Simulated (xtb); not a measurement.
**Frequency calculation, with input and output: AlPH₆O₃ (part 1 of 2)**

- system: AlPH₆O₃
- method: GFN2-xTB (xtb 6.7.1)

The geometry was optimised with GFN2-xTB.

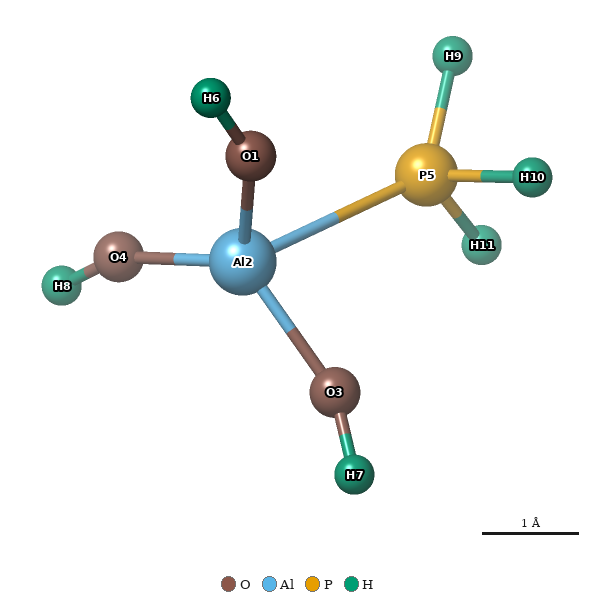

The input geometry (ball-and-stick view, seen at a tilt; atoms are numbered from 1 in the order of the input). Sticks mark near contacts.

## Input (coord)
```
$coord
     -2.936369836011      1.135026202234      2.006775760785  o
     -0.654412156958     -0.914022731959      1.309164464618  al
      2.236679841107     -0.268133239823      2.428335864667  o
     -1.431505333927     -3.790639427909      0.346349004121  o
      0.827624453541      1.394504496406     -2.408210281439  p
     -4.621948847393      1.476480815693      2.474766435549  h
      3.469215911372     -0.219264922240      3.717601513193  h
     -1.206061007259     -5.512198824705     -0.047432125728  h
     -0.318966872576      2.102603772565     -4.653526170936  h
      1.505034577436      3.805700545123     -1.694063881682  h
      3.130671476145      0.789962211877     -3.479760583147  h
$end
```

## File detailed.inp
```
$hess
   sccacc=0.005
$end
```

Machine: 1 thread of Intel Xeon @ 2.70GHz, 189 GiB of memory available, shared host.

Launched with:
```bash
xtb coord --gfn 2 --uhf 0 --hess --input detailed.inp > xtb.out
```

## The program's output
```
* xtb version 6.7.1
   ID    Z sym.   atoms
    1    8 o      1, 3, 4
    2   13 al     2
    3   15 p      5
    4    1 h      6-11

           -------------------------------------------------
          |                Calculation Setup                |
           -------------------------------------------------

          program call               : xtb coord --gfn 2 --uhf 0 --hess --input detailed.inp
          coordinate file            : coord
          omp threads                :                     1

           -------------------------------------------------
          |                 G F N 2 - x T B                 |
           -------------------------------------------------

      * Hamiltonian:
        H0-scaling (s, p, d)           1.850000    2.230000    2.230000
        zeta-weighting                 0.500000
      * Dispersion:
        s8                             2.700000
        a1                             0.520000
        a2                             5.000000
        s9                             5.000000
      * Repulsion:
        kExp                           1.500000    1.000000
        rExp                           1.000000
      * Coulomb:
        alpha                          2.000000
        third order                    shell-resolved
        anisotropic                    true
        a3                             3.000000
        a5                             4.000000
        cn-shift                       1.200000
        cn-exp                         4.000000
        max-rad                        5.000000

          ...................................................
          :                      SETUP                      :
          :.................................................:
          :  # basis functions                  38          :
          :  # atomic orbitals                  36          :
          :  # shells                           18          :
          :  # electrons                        32          :
          :  max. iterations                   250          :
          :  Hamiltonian                  GFN2-xTB          :
          :  restarted?                      false          :
          :  GBSA solvation                  false          :
          :  PC potential                    false          :
          :  electronic temp.          300.0000000     K    :
          :  accuracy                    1.0000000          :
          :  -> integral cutoff          0.2500000E+02      :
          :  -> integral neglect         0.1000000E-07      :
          :  -> SCF convergence          0.1000000E-05 Eh   :
          :  -> wf. convergence          0.1000000E-03 e    :
          :  Broyden damping             0.4000000          :
          :  net charge                          0          :
          :  unpaired electrons                  0          :
          ...................................................

 iter      E             dE          RMSdq      gap      omega  full diag
   1    -19.1178804 -0.191179E+02  0.849E+00    6.02       0.0  T
   2    -19.1482753 -0.303949E-01  0.544E+00    5.81       1.0  T
   3    -19.1537716 -0.549631E-02  0.170E+00    5.47       1.0  T
   4    -19.1632804 -0.950888E-02  0.856E-01    5.43       1.0  T
   5    -19.1633992 -0.118770E-03  0.323E-01    5.48       1.0  T
   6    -19.1637294 -0.330135E-03  0.136E-01    5.48       1.0  T
   7    -19.1637324 -0.306440E-05  0.660E-02    5.49       1.0  T
   8    -19.1637267  0.569838E-05  0.273E-02    5.51       1.1  T
   9    -19.1637327 -0.595692E-05  0.590E-03    5.50       5.1  T
  10    -19.1637327  0.181129E-07  0.177E-03    5.50      17.0  T
  11    -19.1637327 -0.222010E-07  0.354E-04    5.50      85.3  T
  12    -19.1637327 -0.934826E-10  0.129E-04    5.50     233.1  T

   *** convergence criteria satisfied after 12 iterations ***

         #    Occupation            Energy/Eh            Energy/eV
      -------------------------------------------------------------
         1        2.0000           -0.6696589             -18.2223
       ...           ...                  ...                  ...
        10        2.0000           -0.4385163             -11.9326
        11        2.0000           -0.4350103             -11.8372
        12        2.0000           -0.4294958             -11.6872
        13        2.0000           -0.4257309             -11.5847
        14        2.0000           -0.4230619             -11.5121
        15        2.0000           -0.4190513             -11.4030
        16        2.0000           -0.4014157             -10.9231 (HOMO)
        17                         -0.1992396              -5.4216 (LUMO)
        18                         -0.1840564              -5.0084
        19                         -0.1185906              -3.2270
        20                         -0.0510661              -1.3896
        21                         -0.0397296              -1.0811
       ...                                ...                  ...
        36                          1.5957626              43.4229
      -------------------------------------------------------------
                  HL-Gap            0.2021761 Eh            5.5015 eV
             Fermi-level           -0.3003277 Eh           -8.1723 eV

 SCC (total)                   0 d,  0 h,  0 min,  0.014 sec
 SCC setup                      ...        0 min,  0.000 sec (  0.990%)
 Dispersion                     ...        0 min,  0.000 sec (  0.506%)
 classical contributions        ...        0 min,  0.000 sec (  0.175%)
 integral evaluation            ...        0 min,  0.002 sec ( 14.662%)
 iterations                     ...        0 min,  0.007 sec ( 53.365%)
 molecular gradient             ...        0 min,  0.004 sec ( 28.899%)
 printout                       ...        0 min,  0.000 sec (  1.267%)

         :::::::::::::::::::::::::::::::::::::::::::::::::::::
         ::                     SUMMARY                     ::
         :::::::::::::::::::::::::::::::::::::::::::::::::::::
         :: total energy             -19.025834974296 Eh    ::
         :: gradient norm              0.000067574469 Eh/a0 ::
         :: HOMO-LUMO gap              5.501491163457 eV    ::
         ::.................................................::
         :: SCC energy               -19.163714880640 Eh    ::
         :: -> isotropic ES            0.139246191903 Eh    ::
         :: -> anisotropic ES          0.005845623996 Eh    ::
         :: -> anisotropic XC         -0.000142433589 Eh    ::
         :: -> dispersion             -0.006006365316 Eh    ::
         :: repulsion energy           0.137879906343 Eh    ::
         :: add. restraining           0.000000000000 Eh    ::
         :: total charge               0.000000000000 e     ::
         :::::::::::::::::::::::::::::::::::::::::::::::::::::

           -------------------------------------------------
          |                Numerical Hessian                |
           -------------------------------------------------
step length          :   0.00500
SCC accuracy         :   0.00500
Hessian scale factor :   1.00000
frozen atoms in %    :   0.00000    0
RMS gradient         :   0.00007
estimated CPU  time      0.01 min

writing file <hessian>.

 projected vibrational frequencies (cm⁻¹)
eigval :       -0.00    -0.00    -0.00     0.00     0.00     0.00
eigval :       39.83    55.94   141.81   154.38   201.45   222.89
eigval :      228.46   262.35   281.47   297.37   317.40   340.71
eigval :      350.19   402.38   461.74   666.49   862.11   894.01
eigval :     1070.36  1108.92  1120.55  2335.56  2378.75  2409.09
eigval :     3807.67  3822.41  3837.15
           -------------------------------------------------
          |                Property Printout                |
           -------------------------------------------------

    * Orbital Energies and Occupations

         #    Occupation            Energy/Eh            Energy/eV
      -------------------------------------------------------------
         1        2.0000           -0.6696587             -18.2223
       ...           ...                  ...                  ...
         4        2.0000           -0.6300645             -17.1449
         5        2.0000           -0.5577165             -15.1762
         6        2.0000           -0.5119893             -13.9319
         7        2.0000           -0.5079956             -13.8233
         8        2.0000           -0.4784181             -13.0184
         9        2.0000           -0.4774709             -12.9926
        10        2.0000           -0.4385165             -11.9326
        11        2.0000           -0.4350105             -11.8372
        12        2.0000           -0.4294959             -11.6872
        13        2.0000           -0.4257309             -11.5847
        14        2.0000           -0.4230619             -11.5121
        15        2.0000           -0.4190515             -11.4030
        16        2.0000           -0.4014157             -10.9231 (HOMO)
        17                         -0.1992397              -5.4216 (LUMO)
        18                         -0.1840565              -5.0084
        19                         -0.1185917              -3.2270
        20                         -0.0510663              -1.3896
        21                         -0.0397298              -1.0811
        22                         -0.0273596              -0.7445
        23                          0.0858130               2.3351
        24                          0.1073331               2.9207
        25                          0.1195394               3.2528
        26                          0.1898000               5.1647
        27                          0.1997892               5.4365
       ...                                ...                  ...
        36                          1.5957623              43.4229
      -------------------------------------------------------------
                  HL-Gap            0.2021760 Eh            5.5015 eV
             Fermi-level           -0.3003277 Eh           -8.1723 eV
```
